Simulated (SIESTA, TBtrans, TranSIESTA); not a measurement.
# Green-function transport: 3 layers of MgO(001) between W(100) leads (relaxed at zero bias, lead layers held), part 3 of 4

Which level of theory is enough for the transmission of 3 layers of MgO(001) between W(100) leads (relaxed at zero bias, lead layers held)? The current runs along the third cell vector; the first and last atoms are layers of the leads.

SIESTA 5.4.2, TranSIESTA 5.4.2 and TBtrans 5.4.2; PBE, numerical atomic orbitals (DZP), PseudoDojo norm-conserving files converted to PSML; other levels are named step by step (the session's first sound run).

So far. Step 4 (Self-consistent junction, 0 V): The cycle met its tolerances with 120 electrons missing, so this case is not a sound solution and its transmission is not used. The charge balance is the check that shows it. Step 5 (Self-consistent junction, 0 V, case periodic cell): Counted from each run's Fermi level, the end layer's on-site energies lie 0.15 eV from those of the bulk electrode, a step that scatters a little.

## 6. T(E) at 0 V

This step: PBE, numerical atomic orbitals (DZP), PseudoDojo norm-conserving files converted to PSML; Hamiltonian of the periodic cell between leads' self-energies (TBtrans 5.4.2).

With the Hamiltonian fixed, the transmission follows on an energy grid along the real axis; no further self-consistency is needed.

TBT.fdf reads:

```
TS.Voltage 0 eV
TBT.HS DEV.TSHS
%block TBT.k
  16 0 0 0.0
  0 16 0 0.0
  0 0 1 0.0
%endblock TBT.k
%block TBT.Contour.line
  from -0.62 eV to 0.62 eV
  delta 0.04 eV
  method mid-rule
%endblock TBT.Contour.line
TBT.T.Bulk true
TBT.DOS.Gf true
TBT.T.Eig 0
TBT.Elecs.Eta 0.0001 eV
%include DEV.fdf
```

On the command line:

```console
$ OMP_NUM_THREADS=1 mpirun -n 4 tbtrans TBT.fdf > periodic.tbt0.out
```

Log:

```text
[set-up: chosen lines alone; mixer, timer, moment and ruler lines and repeats of a warning are left out throughout]
                           *  WELCOME TO TBtrans  *
reinit: Reading from file TBT.fdf
reinit: System Label: DEV
tbt: Number of transport k-points = 130
tbt: Electronic temperature (reference)             =  300.0000 K
tbt: No applied bias
tbt:           >> Electrodes <<
tbt: >> Left
tbt:   Chemical shift                               =    0.000000 eV
tbt:   Electronic temperature                       =  300.000000 K
tbt:   Electrode self-energy imaginary Eta          =  0.1000E-03 eV
tbt: >> Right
tbt:   Chemical shift                               =    0.000000 eV
tbt:   Electronic temperature                       =  300.000000 K
tbt:   Electrode self-energy imaginary Eta          =  0.1000E-03 eV
ts:              >> TBtrans contour <<
 Left principal cell is perfect!
 Right principal cell is perfect!
Region (11): [A]-device
  [ 5 -- 15 ]
  [ 1 -- 4 ]
  [ 16 -- 19 ]
  [ 12 -- 15 ]
Region (3): [TRI] device region
tbt: [memory] sum of electrode and sparse: 9.421 MB
tbt: Estimated file size of DEV.TBT.nc: 4.866 MB
[...]
Currents (ensure entire Fermi function window):
Left -> Right, V [V] / I [A]:  0.00000     V /  0.00000     A
Left -> Right, V [V] / P [W]:  0.00000     V /  0.00000     W
```

The job ended after 42 s (4 MPI ranks of Arm Neoverse V2, shared host; peak memory 0.2 GiB).

This step gave:

| Property | Result |
| --- | --- |
| transmission at the Fermi level | 5.84e-4 |
| open channels of the lead | 1.351 |
| conductance | 8.10e-4 G₀ |
| conductance per area | 6.20e11 S/m² |

One spin. Table of transmission by energy, zero at the Fermi level:

| energy (eV) | transmission |
| --- | --- |
| -0.600 | 0.00206 |
| -0.520 | 0.00231 |
| -0.400 | 0.00246 |
| -0.320 | 0.0177 |
| -0.240 | 0.00247 |
| -0.120 | 6.6e-4 |
| -0.040 | 3.6e-4 |
| 0.000 | 5.8e-4 |
| 0.040 | 7.7e-4 |
| 0.120 | 0.00279 |
| 0.240 | 0.0200 |
| 0.320 | 0.0166 |
| 0.400 | 0.0261 |
| 0.520 | 0.0224 |
| 0.600 | 0.0243 |

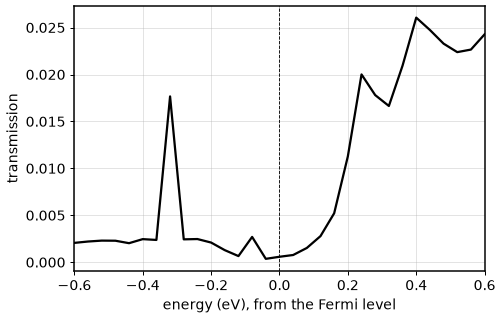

Transmission against energy.

At the mean Fermi level; k in fractions of b1, b2. Transmission by k, the first 40 of 130 rows:

| k1 | k2 | weight | t |
| --- | --- | --- | --- |
| -0.4375 | 0 | 0.007812 | 0.002335 |
| -0.375 | 0 | 0.007812 | 3.41e-4 |
| -0.3125 | 0 | 0.007812 | 1.01e-4 |
| -0.25 | 0 | 0.007812 | 2.34e-6 |
| -0.1875 | 0 | 0.007812 | 7.76e-6 |
| -0.125 | 0 | 0.007812 | 0.008637 |
| -0.0625 | 0 | 0.007812 | 0.002365 |
| 0 | 0 | 0.003906 | 1.52e-4 |
| 0.5 | 0 | 0.003906 | 0.004975 |
| -0.4375 | 0.0625 | 0.007812 | 8.45e-4 |
| -0.375 | 0.0625 | 0.007812 | 4.10e-4 |
| -0.3125 | 0.0625 | 0.007812 | 7.24e-5 |
| -0.25 | 0.0625 | 0.007812 | 4.40e-6 |
| -0.1875 | 0.0625 | 0.007812 | 1.55e-5 |
| -0.125 | 0.0625 | 0.007812 | 7.12e-4 |
| -0.0625 | 0.0625 | 0.007812 | 0.002001 |
| 0 | 0.0625 | 0.007812 | 0.002365 |
| 0.0625 | 0.0625 | 0.007812 | 0.002001 |
| 0.125 | 0.0625 | 0.007812 | 7.12e-4 |
| 0.1875 | 0.0625 | 0.007812 | 1.55e-5 |
| 0.25 | 0.0625 | 0.007812 | 4.40e-6 |
| 0.3125 | 0.0625 | 0.007812 | 7.24e-5 |
| 0.375 | 0.0625 | 0.007812 | 4.10e-4 |
| 0.4375 | 0.0625 | 0.007812 | 8.45e-4 |
| 0.5 | 0.0625 | 0.007812 | 0.002258 |
| -0.4375 | 0.125 | 0.007812 | 6.97e-5 |
| -0.375 | 0.125 | 0.007812 | 3.86e-5 |
| -0.3125 | 0.125 | 0.007812 | 6.82e-6 |
| -0.25 | 0.125 | 0.007812 | 1.79e-7 |
| -0.1875 | 0.125 | 0.007812 | 8.95e-6 |
| -0.125 | 0.125 | 0.007812 | 1.52e-5 |
| -0.0625 | 0.125 | 0.007812 | 7.12e-4 |
| 0 | 0.125 | 0.007812 | 0.008637 |
| 0.0625 | 0.125 | 0.007812 | 7.12e-4 |
| 0.125 | 0.125 | 0.007812 | 1.52e-5 |
| 0.1875 | 0.125 | 0.007812 | 8.95e-6 |
| 0.25 | 0.125 | 0.007812 | 1.79e-7 |
| 0.3125 | 0.125 | 0.007812 | 6.82e-6 |
| 0.375 | 0.125 | 0.007812 | 3.86e-5 |
| 0.4375 | 0.125 | 0.007812 | 6.97e-5 |

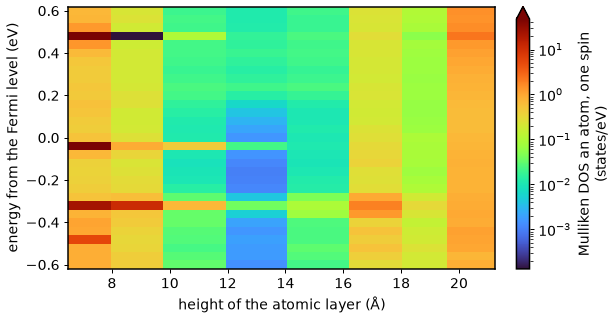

Mulliken DOS an atom, one spin over height of the atomic layer and energy from the Fermi level.

One spin. Table of open channels of the lead by energy, zero at the Fermi level:

| energy (eV) | open channels of the lead |
| --- | --- |
| -0.600 | 1.24 |
| -0.520 | 1.15 |
| -0.400 | 1.13 |
| -0.320 | 1.16 |
| -0.240 | 1.12 |
| -0.120 | 1.16 |
| -0.040 | 1.32 |
| 0.000 | 1.35 |
| 0.040 | 1.36 |
| 0.120 | 1.34 |
| 0.240 | 1.60 |
| 0.320 | 1.60 |
| 0.400 | 1.76 |
| 0.520 | 2.01 |
| 0.600 | 2.04 |

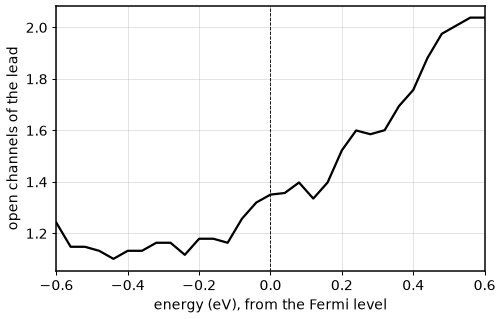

Open channels of the lead against energy.

The conductance is 8.1e-4 G0. That is a thermal mean; T at the Fermi level itself gives 5.8e-4 G0, and T(E) is not smooth near it. The layers next to the electrodes carry up to 12 times the density of states of their neighbours, as a mean over the energy window, which a clean join to the bulk electrodes would not give, so these densities of states aren't the junction's own. In two junctions of this kind that were run again with their own Hamiltonian in the electrode layers, the excess vanished and the conductance moved by 4 and 5 % (one of them with a smaller broadening too); single k-points can move more. By hand: With G0 = 2e²/h = 77.48 µS, G = 8.1e-4 × 77.48 µS = 0.0627 µS, a resistance of 15.9 MΩ a cell. Per area that is a resistance of 1.61 Ω µm². The largest transmission lies at k = (0.50, 0.12), 0.012.

## 7. The junction at zero bias, case basis SZP, periodic cell

This step: PBE, numerical atomic orbitals (SZP), PseudoDojo norm-conserving files converted to PSML; periodic run of the junction (SIESTA 5.4.2).

Changed here: basis SZP, periodic cell. A smaller basis is cheaper as a rule and a larger one more complete; the conductance shows what that is worth. The electrode was run again at this level first.

DEV.fdf reads:

```
SystemLabel DEV
NumberOfAtoms 19
NumberOfSpecies 3
%block ChemicalSpeciesLabel
  1 74 W
  2 8 O
  3 12 Mg
%endblock ChemicalSpeciesLabel
LatticeConstant 1.0 Ang
%block LatticeVectors
  3.180000 0.000000 0.000000
  0.000000 3.180000 0.000000
  0.000000 0.000000 27.580000
%endblock LatticeVectors
AtomicCoordinatesFormat Ang
%block AtomicCoordinatesAndAtomicSpecies
  0.000000 0.000000 0.795000 1
  1.590000 1.590000 2.385000 1
  0.000000 0.000000 3.975000 1
  1.590000 1.590000 5.565000 1
  0.000000 -0.000000 7.225477 1
  1.590000 1.590000 8.689652 1
  1.590000 1.590000 10.923527 2
  0.000000 0.000000 10.823861 3
  0.000000 0.000000 12.987125 2
  1.590000 1.590000 12.980767 3
  1.590000 1.590000 15.052711 2
  0.000000 0.000000 15.139077 3
  1.590000 1.590000 17.289148 1
  -0.000000 0.000000 18.761652 1
  1.590000 1.590000 20.419571 1
  0.000000 0.000000 22.015000 1
  1.590000 1.590000 23.605000 1
  0.000000 0.000000 25.195000 1
  1.590000 1.590000 26.785000 1
%endblock AtomicCoordinatesAndAtomicSpecies
XC.Functional GGA
XC.Authors PBE
PAO.BasisSize SZP
PAO.EnergyShift 0.01 Ry
PAO.SplitNorm 0.15
Mesh.Cutoff 300 Ry
ElectronicTemperature 300 K
Spin non-polarized
MaxSCFIterations 200
SCF.MustConverge true
SCF.DM.Tolerance 0.0001
SCF.H.Tolerance 0.001 eV
SCF.Mixer.Method Pulay
SCF.Mixer.Weight 0.05
SCF.Mixer.History 10
WriteMullikenPop 1
%block kgrid.MonkhorstPack
  8 0 0 0.0
  0 8 0 0.0
  0 0 2 0.0
%endblock kgrid.MonkhorstPack
%block TS.Elecs
  Left
  Right
%endblock TS.Elecs
%block TS.Elec.Left
  HS ELEC.TSHS
  DM-init bulk
  chemical-potential Left
  semi-inf-direction -A3
  electrode-position 1
  bulk true
  Eta 0.0001 eV
  Out-of-core true
  tbt.Out-of-core false
%endblock TS.Elec.Left
%block TS.Elec.Right
  HS ELEC.TSHS
  DM-init bulk
  chemical-potential Right
  semi-inf-direction +A3
  electrode-position end -1
  bulk true
  Eta 0.0001 eV
  Out-of-core true
  tbt.Out-of-core false
%endblock TS.Elec.Right
%block TS.ChemPots
  Left
  Right
%endblock TS.ChemPots
%block TS.ChemPot.Left
  mu V/2
  contour.eq
    begin
      C-Left
      T-Left
    end
%endblock TS.ChemPot.Left
%block TS.Contour.C-Left
  part circle
  from -100.0 eV + V/2 to -10 kT + V/2
  points 40
  method g-legendre
%endblock TS.Contour.C-Left
%block TS.Contour.T-Left
  part tail
  from prev to inf
  points 10
  method g-fermi
%endblock TS.Contour.T-Left
%block TS.ChemPot.Right
  mu -V/2
  contour.eq
    begin
      C-Right
      T-Right
    end
%endblock TS.ChemPot.Right
%block TS.Contour.C-Right
  part circle
  from -100.0 eV - V/2 to -10 kT - V/2
  points 40
  method g-legendre
%endblock TS.Contour.C-Right
%block TS.Contour.T-Right
  part tail
  from prev to inf
  points 10
  method g-fermi
%endblock TS.Contour.T-Right
TS.Elecs.Neglect.Principal true
TS.Contours.Eq.Pole 2.5 eV
%block TS.Contours.nEq
  neq
%endblock TS.Contours.nEq
%block TS.Contour.nEq.neq
  part line
  from -|V|/2 - 5 kT to |V|/2 + 5 kT
  delta 0.02 eV
  method mid-rule
%endblock TS.Contour.nEq.neq
Diag.ParallelOverK true
SaveElectrostaticPotential true
DM.UseSaveDM true
SolutionMethod diagon
TS.HS.Save true
```

On the command line:

```console
$ OMP_NUM_THREADS=1 mpirun -n 4 siesta DEV.fdf > szp.scf0.out
```

Log:

```text
[...]
initatomlists: Number of atoms, orbitals, and projectors:     19   220   479
siesta: k-grid: Number of k-points = 77
Attempting to read DM from file... Failed...
InitMesh: MESH = 36 x 36 x 288 = 373248
[...]
iscf     Eharris(eV)        E_KS(eV)     FreeEng(eV)     dDmax    Ef(eV) dHmax(eV)
[...]
scf:   24   -33019.124403   -33019.124403   -33019.141251  0.000060 -2.936369  0.002645
   scf:   25   -33019.124404   -33019.124404   -33019.141251  0.000013 -2.936412  0.002173
   scf:   26   -33019.124407   -33019.124405   -33019.141251  0.000023 -2.936537  0.001427
   scf:   27   -33019.124407   -33019.124406   -33019.141251  0.000028 -2.936552  0.000941
[...]
SCF Convergence by DM+H criterion
max |DM_out - DM_in|         :     0.0000279278
max |H_out - H_in|      (eV) :     0.0009406600
SCF cycle converged after 27 iterations
siesta:         Total =  -33019.124406
siesta:         Fermi =      -2.936552
Job completed
```

Wall time 42 s (4 MPI ranks); peak memory 0.93 GiB.

The potential energy less E_F, planar mean oscillates, so the rows of the table below give means over windows of 1.63 Å about each position, cut where the curve ends. Its first 14 maxima inside the range that stand out by 2 % of the span (Å: eV): 1.6: -9.27, 3.2: -9.19, 4.8: -9.05, 6.4: -7.85, 7.9: -11.2, 9.9: -2.19, 11.9: -1.64, 14.1: -1.61, 16.1: -2.12, 18.0: -11.0, 19.6: -7.97, 21.3: -9.02, 22.8: -9.18, 24.4: -9.22. Its first 14 minima: 0.8: -31.8, 2.4: -31.9, 4.0: -31.5, 5.6: -31.6, 7.2: -31.4, 8.7: -31.3, 10.8: -17.4, 13.0: -17.3, 15.1: -17.5, 17.3: -31.2, 18.8: -31.7, 20.4: -31.5, 22.0: -31.7, 23.6: -31.6.

Electrostatic, planar mean. Table of potential energy less E_F, planar mean by z; means over each step:

| z (Å) | potential energy less E_F, planar mean (eV) |
| --- | --- |
| 0.81 | -19.1 |
| 2.44 | -19.1 |
| 4.07 | -19.0 |
| 5.71 | -18.6 |
| 7.33 | -19.5 |
| 8.96 | -16.9 |
| 10.59 | -9.33 |
| 12.22 | -6.49 |
| 13.85 | -5.78 |
| 15.48 | -8.99 |
| 17.11 | -17.5 |
| 18.75 | -19.2 |
| 20.38 | -18.7 |
| 22.00 | -19.0 |
| 23.64 | -19.1 |
| 25.27 | -19.1 |
| 26.89 | -20.7 |

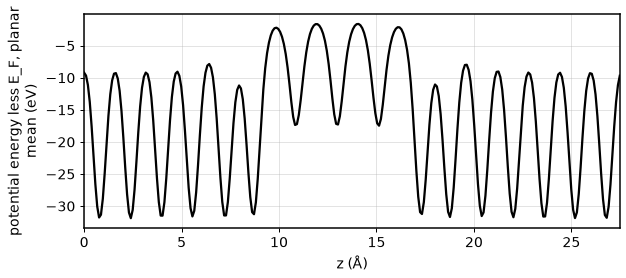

Potential energy less E_F, planar mean against z.

Counted from each run's Fermi level, the end layer's on-site energies lie 0.18 eV from those of the bulk electrode, which is much: features of T(E) can be displaced by as much. The largest force on an atom between the electrode layers is 0.38 eV/Å.

## 8. T(E) at 0 V (run 2)

This step: PBE, numerical atomic orbitals (SZP), PseudoDojo norm-conserving files converted to PSML; Hamiltonian of the periodic cell between leads' self-energies (TBtrans 5.4.2).

TBT.fdf is that of step 6.

On the command line:

```console
$ OMP_NUM_THREADS=1 mpirun -n 4 tbtrans TBT.fdf > szp.tbt0.out
```

Log:

```text
[set-up: chosen lines alone; mixer, timer, moment and ruler lines and repeats of a warning are left out throughout]
                           *  WELCOME TO TBtrans  *
reinit: Reading from file TBT.fdf
reinit: System Label: DEV
tbt: Number of transport k-points = 130
tbt: Electronic temperature (reference)             =  300.0000 K
tbt: No applied bias
tbt:           >> Electrodes <<
tbt: >> Left
tbt:   Chemical shift                               =    0.000000 eV
tbt:   Electronic temperature                       =  300.000000 K
[...]
tbt:   Chemical shift                               =    0.000000 eV
tbt:   Electronic temperature                       =  300.000000 K
tbt:   Electrode self-energy imaginary Eta          =  0.1000E-03 eV
ts:              >> TBtrans contour <<
 Left principal cell is perfect!
 Right principal cell is perfect!
Region (11): [A]-device
  [ 5 -- 15 ]
  [ 1 -- 4 ]
  [ 16 -- 19 ]
  [ 12 -- 15 ]
Region (3): [TRI] device region
tbt: [memory] sum of electrode and sparse: 5.174 MB
tbt: Estimated file size of DEV.TBT.nc: 3.436 MB
[...]
Currents (ensure entire Fermi function window):
Left -> Right, V [V] / I [A]:  0.00000     V /  0.00000     A
Left -> Right, V [V] / P [W]:  0.00000     V /  0.00000     W
```

It took 16 s on 4 MPI ranks; peak memory 0.2 GiB.

One spin. Table of transmission by energy, zero at the Fermi level:

| energy (eV) | transmission |
| --- | --- |
| -0.600 | 9.7e-4 |
| -0.480 | 0.00159 |
| -0.360 | 0.00425 |
| -0.320 | 0.00118 |
| -0.200 | 4.3e-4 |
| -0.080 | 1.9e-4 |
| 0.000 | 2.7e-4 |
| 0.080 | 0.00122 |
| 0.200 | 0.0189 |
| 0.320 | 0.0166 |
| 0.360 | 0.0240 |
| 0.480 | 0.0178 |
| 0.600 | 0.0261 |

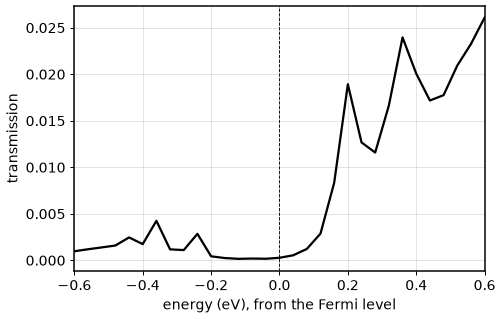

Transmission, plotted against energy.

The conductance is 4.5e-4 G0, 0.55 times that of the case periodic cell. That is a thermal mean; T at the Fermi level itself gives 2.7e-4 G0, and T(E) is not smooth near it. Per area that is a resistance of 2.91 Ω µm².

## 9. Self-consistent junction, 0 V, case functional LDA, periodic cell

This step: LDA, numerical atomic orbitals (DZP), PseudoDojo norm-conserving files converted to PSML; periodic run of the junction (SIESTA 5.4.2).

Changed here: functional LDA, periodic cell. The functional moves the levels of the channel against the Fermi level. The electrode was run again at this level first.

Edit DEV.fdf of step 7 so:

```diff
@@ -36,5 +36,5 @@
 %endblock AtomicCoordinatesAndAtomicSpecies
-XC.Functional GGA
-XC.Authors PBE
-PAO.BasisSize SZP
+XC.Functional LDA
+XC.Authors PW92
+PAO.BasisSize DZP
 PAO.EnergyShift 0.01 Ry
```

On the command line:

```console
$ OMP_NUM_THREADS=1 mpirun -n 4 siesta DEV.fdf > lda.scf0.out
```

Log:

```text
[...]
initatomlists: Number of atoms, orbitals, and projectors:     19   313   479
siesta: k-grid: Number of k-points = 77
Attempting to read DM from file... Failed...
InitMesh: MESH = 36 x 36 x 288 = 373248
[...]
iscf     Eharris(eV)        E_KS(eV)     FreeEng(eV)     dDmax    Ef(eV) dHmax(eV)
[...]
scf:   23   -33035.908224   -33035.908226   -33035.924953  0.000029 -3.340079  0.003931
   scf:   24   -33035.908237   -33035.908231   -33035.924954  0.000065 -3.340089  0.003519
   scf:   25   -33035.908239   -33035.908235   -33035.924954  0.000072 -3.340114  0.002165
   scf:   26   -33035.908243   -33035.908239   -33035.924955  0.000079 -3.340152  0.000702
[...]
SCF Convergence by DM+H criterion
max |DM_out - DM_in|         :     0.0000788417
max |H_out - H_in|      (eV) :     0.0007019149
SCF cycle converged after 26 iterations
siesta:         Total =  -33035.908239
siesta:         Fermi =      -3.340152
Job completed
```

Elapsed: 78 s, on 4 MPI ranks; peak memory 1.1 GiB.

The potential energy less E_F, planar mean oscillates, so the rows of the table below give means over windows of 1.63 Å about each position, cut where the curve ends. Its first 14 maxima inside the range that stand out by 2 % of the span (Å: eV): 1.6: -8.83, 3.2: -8.75, 4.8: -8.62, 6.4: -7.43, 7.9: -10.8, 9.9: -1.58, 12.0: -0.680, 14.1: -0.655, 16.1: -1.51, 18.0: -10.6, 19.6: -7.55, 21.3: -8.59, 22.8: -8.74, 24.4: -8.78. Its first 14 minima: 0.8: -31.6, 2.4: -31.7, 4.0: -31.3, 5.6: -31.4, 7.2: -31.2, 8.7: -31.1, 10.8: -16.7, 13.0: -16.5, 15.1: -16.8, 17.3: -31.1, 18.8: -31.5, 20.4: -31.4, 22.0: -31.5, 23.6: -31.4.

Electrostatic, planar mean. Table of potential energy less E_F, planar mean by z; means over each step:

| z (Å) | potential energy less E_F, planar mean (eV) |
| --- | --- |
| 0.81 | -18.8 |
| 2.44 | -18.8 |
| 4.07 | -18.7 |
| 5.71 | -18.3 |
| 7.33 | -19.1 |
| 8.96 | -16.6 |
| 10.59 | -8.65 |
| 12.22 | -5.63 |
| 13.85 | -4.91 |
| 15.48 | -8.33 |
| 17.11 | -17.2 |
| 18.75 | -18.8 |
| 20.38 | -18.4 |
| 22.00 | -18.7 |
| 23.64 | -18.8 |
| 25.27 | -18.8 |
| 26.89 | -20.4 |

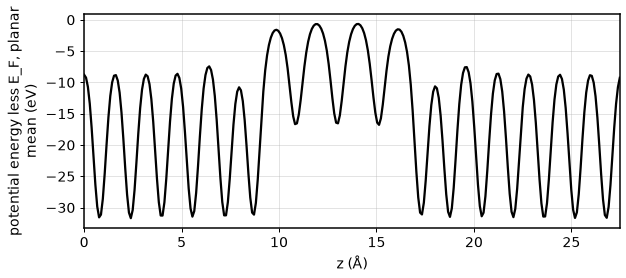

Potential energy less E_F, planar mean against z.

Counted from each run's Fermi level, the end layer's on-site energies lie 0.14 eV from those of the bulk electrode, a step that scatters a little. The largest force on an atom between the electrode layers is 0.33 eV/Å.

## 10. T(E) at 0 V (run 3)

This step: LDA, numerical atomic orbitals (DZP), PseudoDojo norm-conserving files converted to PSML; Hamiltonian of the periodic cell between leads' self-energies (TBtrans 5.4.2).

TBT.fdf is that of step 8.

On the command line:

```console
$ OMP_NUM_THREADS=1 mpirun -n 4 tbtrans TBT.fdf > lda.tbt0.out
```

Log:

```text
[set-up: chosen lines alone; mixer, timer, moment and ruler lines and repeats of a warning are left out throughout]
                           *  WELCOME TO TBtrans  *
reinit: Reading from file TBT.fdf
reinit: System Label: DEV
tbt: Number of transport k-points = 130
tbt: Electronic temperature (reference)             =  300.0000 K
tbt: No applied bias
tbt:           >> Electrodes <<
tbt: >> Left
tbt:   Chemical shift                               =    0.000000 eV
tbt:   Electronic temperature                       =  300.000000 K
[...]
tbt:   Chemical shift                               =    0.000000 eV
tbt:   Electronic temperature                       =  300.000000 K
tbt:   Electrode self-energy imaginary Eta          =  0.1000E-03 eV
ts:              >> TBtrans contour <<
 Left principal cell is perfect!
 Right principal cell is perfect!
Region (11): [A]-device
  [ 5 -- 15 ]
  [ 1 -- 4 ]
  [ 16 -- 19 ]
  [ 12 -- 15 ]
Region (3): [TRI] device region
tbt: [memory] sum of electrode and sparse: 9.388 MB
tbt: Estimated file size of DEV.TBT.nc: 4.866 MB
[...]
Currents (ensure entire Fermi function window):
Left -> Right, V [V] / I [A]:  0.00000     V /  0.00000     A
Left -> Right, V [V] / P [W]:  0.00000     V /  0.00000     W
```

It took 42 s on 4 MPI ranks; peak memory 0.22 GiB.

One spin. Table of transmission by energy, zero at the Fermi level:

| energy (eV) | transmission |
| --- | --- |
| -0.600 | 0.00248 |
| -0.520 | 0.00270 |
| -0.440 | 0.00220 |
| -0.400 | 0.00251 |
| -0.320 | 0.00794 |
| -0.240 | 0.00410 |
| -0.160 | 0.00175 |
| -0.120 | 6.2e-4 |
| -0.040 | 5.3e-4 |
| 0.000 | 6.5e-4 |
| 0.040 | 0.00125 |
| 0.120 | 0.00549 |
| 0.160 | 0.0135 |
| 0.200 | 0.0200 |
| 0.240 | 0.0157 |
| 0.320 | 0.0222 |
| 0.360 | 0.0258 |
| 0.400 | 0.0227 |
| 0.440 | 0.0217 |
| 0.520 | 0.0238 |
| 0.600 | 0.0255 |

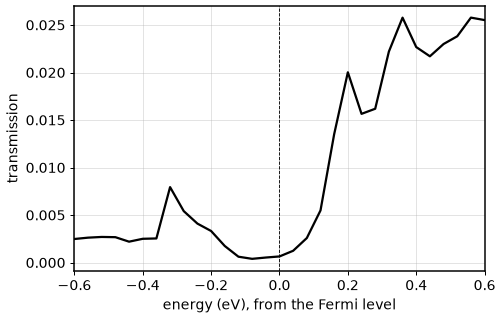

Transmission, plotted against energy.

The conductance is 0.00101 G0, 25 % over that of the case periodic cell. That is a thermal mean; T at the Fermi level itself gives 6.5e-4 G0. The layers next to the electrodes carry up to 8.3 times the density of states of their neighbours, as a mean over the energy window, which a clean join to the bulk electrodes would not give, so these densities of states aren't the junction's own. In two junctions of this kind that were run again with their own Hamiltonian in the electrode layers, the excess vanished and the conductance moved by 4 and 5 % (one of them with a smaller broadening too); single k-points can move more. Per area that is a resistance of 1.29 Ω µm².

(Continued in part 4 of 4.)

[Logs are printed without paths, hosts, clocks, repeated set-up lines and the standing remarks that a program may print on its own settings, such as how far it seeks lower states.]

[Hosts, paths, dates, database ids (printed as entryN), source tags and the programs' standing remarks are cut or masked in the printed files.]

[The hand estimate by Mott's formula is printed only where it lies within 25 % of the full integral.]
